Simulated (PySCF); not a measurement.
# Run report: C48H24, excited-state calculation

- system: C48H24, SMILES C1#Cc2ccccc2C#Cc2ccccc2C#Cc2ccccc2C#Cc2ccccc2C#Cc2ccccc2C#Cc2ccccc21
- method: TDDFT PBE/6-31G*, vertical, gas phase, core orbitals frozen in the response (PySCF 2.14.0)

The geometry comes from this level: GFN2-xTB.

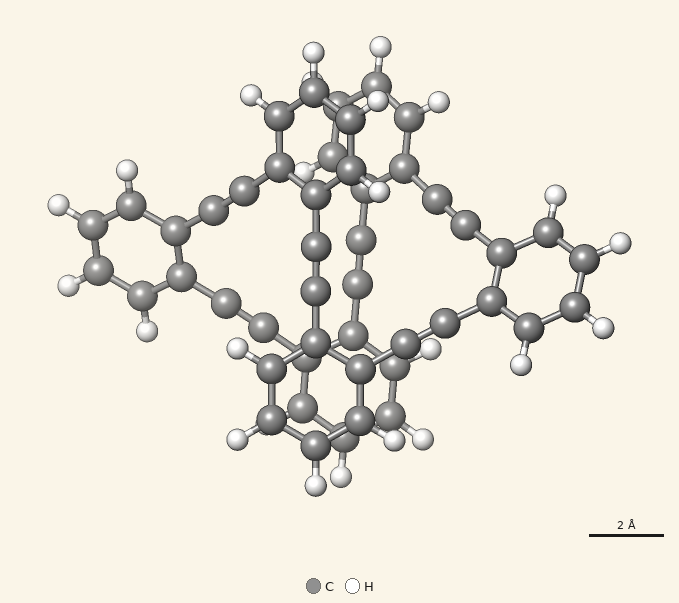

Fig. 1: The structure as given in the input (ball-and-stick view, seen at a tilt). Bond lengths as drawn: C–C 1.21 to 1.41 Å and C–H 1.08 Å.

## The input
```
{"job": {"kind": "uv", "basis": "6-31G*", "grid": 1, "kgrid": 0, "vcut": null, "nstates": 5, "ntriplets": 2, "tda": false, "delta": ["ip_vertical"], "pop": false, "xc": "PBE"}, "charge": 0, "multiplicity": 1}
C      0.378871    -1.492040     0.792875
C      0.293733    -1.659793    -0.400163
C      0.208985    -1.862139    -1.789703
C     -0.892277    -2.509174    -2.348309
C     -0.959538    -2.721950    -3.711354
C      0.072754    -2.298525    -4.537506
C      1.167727    -1.649925    -4.001856
C      1.247941    -1.416322    -2.629517
C      2.358408    -0.733534    -2.096214
C      3.317205    -0.136007    -1.666475
C      4.489653     0.504996    -1.220265
C      5.664602     0.376604    -1.963732
C      6.834432     0.974975    -1.540568
C      6.853279     1.713119    -0.364616
C      5.700748     1.854935     0.381716
C      4.506540     1.261209    -0.032210
C      3.342115     1.443998     0.739470
C      2.379893     1.664052     1.437501
C      1.278343     1.914386     2.278758
C      1.481338     2.170216     3.634389
C      0.406369     2.391375     4.472165
C     -0.887229     2.358956     3.969615
C     -1.106960     2.117412     2.627689
C     -0.033300     1.898242     1.766099
C     -0.248775     1.668601     0.395001
C     -0.422509     1.483673    -0.785931
C     -0.643541     1.277529    -2.159799
C      0.292635     1.702948    -3.101247
C      0.061458     1.515093    -4.449937
C     -1.108862     0.904660    -4.880624
C     -2.044082     0.471891    -3.961322
C     -1.823641     0.644183    -2.595296
C     -2.771792     0.176875    -1.664689
C     -3.599152    -0.241192    -0.889026
C     -4.628688    -0.690620    -0.039118
C     -5.938650    -0.742799    -0.519475
C     -6.972541    -1.157221     0.295862
C     -6.716433    -1.527208     1.609601
C     -5.427174    -1.487274     2.101983
C     -4.368054    -1.074876     1.290462
C     -3.060533    -1.064559     1.815062
C     -1.965478    -1.106431     2.325441
C     -0.702537    -1.140352     2.948348
C     -0.603608    -0.992223     4.331341
C      0.631690    -0.999096     4.948363
C      1.786675    -1.151379     4.193222
C      1.707662    -1.310694     2.823618
C      0.468415    -1.313946     2.185373
H     -1.691004    -2.834401    -1.698397
H     -1.818598    -3.220750    -4.135638
H      0.019310    -2.471043    -5.602669
H      1.972366    -1.309724    -4.638229
H      5.643519    -0.204805    -2.874239
H      7.736296     0.867036    -2.124587
H      7.769880     2.178386    -0.033366
H      5.704717     2.432782     1.294836
H      2.491640     2.186541     4.018013
H      0.575094     2.587021     5.520996
H     -1.725496     2.524668     4.630069
H     -2.109618     2.089620     2.228215
H      1.200879     2.175310    -2.757061
H      0.794457     1.844854    -5.171916
H     -1.289558     0.765010    -5.936700
H     -2.954312    -0.010876    -4.287482
H     -6.129325    -0.446748    -1.540625
H     -7.981424    -1.193032    -0.088399
H     -7.526171    -1.849892     2.247181
H     -5.218211    -1.779627     3.121555
H     -1.507710    -0.866048     4.909910
H      0.696908    -0.880608     6.020254
H      2.751651    -1.148573     4.678271
H      2.600363    -1.429829     2.227878
```

The first line tells a small driver script what to run in PySCF; the rest is the geometry in Å.

Launched with:
```bash
OMP_NUM_THREADS=4 python <driver script> task.json out
```

## What the program printed
```
start: PBE on a coarse grid of 61995 points
cycle   1  E = -1841.0025508673  dE =  8.585e+00  |g| = 1.187e+00  |ddm| = 1.765e+01
cycle   2  E = -1840.9011467891  dE =  1.014e-01  |g| = 1.345e+00  |ddm| = 7.396e+00
cycle   3  E = -1841.3629837402  dE = -4.618e-01  |g| = 4.223e-01  |ddm| = 3.985e+00
cycle   4  E = -1841.4002845316  dE = -3.730e-02  |g| = 2.309e-01  |ddm| = 7.703e-01
cycle   5  E = -1841.4133795866  dE = -1.310e-02  |g| = 6.660e-02  |ddm| = 3.299e-01
cycle   6  E = -1841.4145347932  dE = -1.155e-03  |g| = 2.522e-02  |ddm| = 1.371e-01
cycle   7  E = -1841.4146739286  dE = -1.391e-04  |g| = 1.447e-02  |ddm| = 6.711e-02
cycle   8  E = -1841.4147366084  dE = -6.268e-05  |g| = 3.920e-03  |ddm| = 2.707e-02
final grid: 271747 points
cycle   9  E = -1840.8645563682  dE = -3.724e-04  |g| = 2.626e-02  |ddm| = 6.817e-01
cycle  10  E = -1840.8640530062  dE =  5.034e-04  |g| = 4.941e-02  |ddm| = 1.544e-01
cycle  11  E = -1840.8646479801  dE = -5.950e-04  |g| = 1.811e-02  |ddm| = 1.071e-01
cycle  12  E = -1840.8647508815  dE = -1.029e-04  |g| = 3.000e-03  |ddm| = 3.483e-02
cycle  13  E = -1840.8647520677  dE = -1.186e-06  |g| = 1.068e-03  |ddm| = 6.556e-03
cycle  14  E = -1840.8647548923  dE = -2.825e-06  |g| = 6.386e-04  |ddm| = 3.346e-03
cycle  15  E = -1840.8647545388  dE =  3.535e-07  |g| = 1.428e-04  |ddm| = 1.341e-03
cycle  16  E = -1840.8647566366  dE = -2.098e-06  |g| = 9.003e-05  |ddm| = 1.722e-03
converged SCF energy = -1840.8647566366
Vertical ionisation energy (delta-SCF) = 5.8584 eV   <S^2> = 0.751

Static polarisability (au): isotropic 578.021, principal 237.317 697.450 799.295

Singlet excitations
state   eV       nm        f      main configurations
  1   2.0707    598.8   0.00000   H->L 0.99
  2   2.3863    519.6   0.04621   H->L+1 0.92
  3   2.5300    490.1   0.00441   H->L+2 0.80, H-1->L 0.19
  4   2.7652    448.4   0.06167   H-1->L 0.77, H->L+2 0.17
  5   2.7762    446.6   0.00000   H->L+3 0.69, H-1->L+1 0.30

Triplet excitations (Tamm-Dancoff, eV): 1.9520 2.0892
```

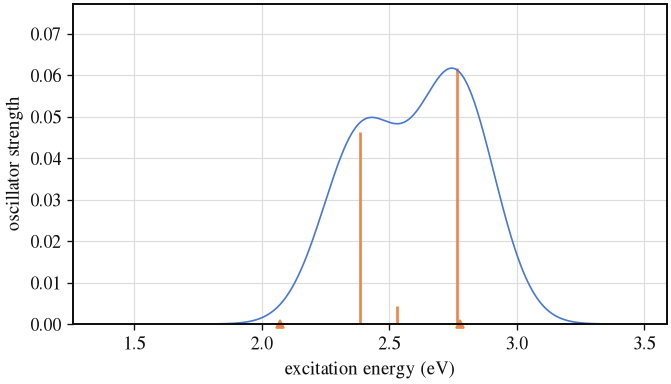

Fig. 2: Computed excitations as sticks (degenerate states added up, dark ones marked on the axis), with a Gaussian envelope of 0.35 eV full width at half maximum, scaled to the tallest. Of the 5 states the lowest lies at 2.07 eV (f = 0.000); the strongest line is at 2.77 eV, or 448 nm (f = 0.062).

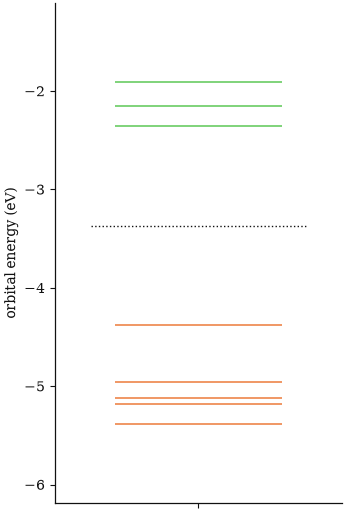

Fig. 3: Orbital energies near the frontier; the dotted line parts filled from empty levels, and levels within 0.02 eV of each other stand side by side. Highest filled −4.38 eV, lowest empty −2.36 eV, 2.02 eV apart.

## Key numbers

| quantity | value |
| --- | --- |
| outcome | converged |
| total energy | −1840.864757 hartree |
| HOMO | −4.38 eV |
| LUMO | −2.36 eV |
| dipole moment | 0.00 D |
| mean polarisability | 578.02 a.u. |
| vertical ionisation energy | 5.86 eV |
| lowest singlet excitation | 2.07 eV |
| hardware | 4 CPU threads, shared host |
| wall time | 2.5 min (CPU time 8.1 min) |
| peak memory | 3.1 GiB |

Hardware: 4 threads of Arm Neoverse N1. The machine was shared with other jobs.
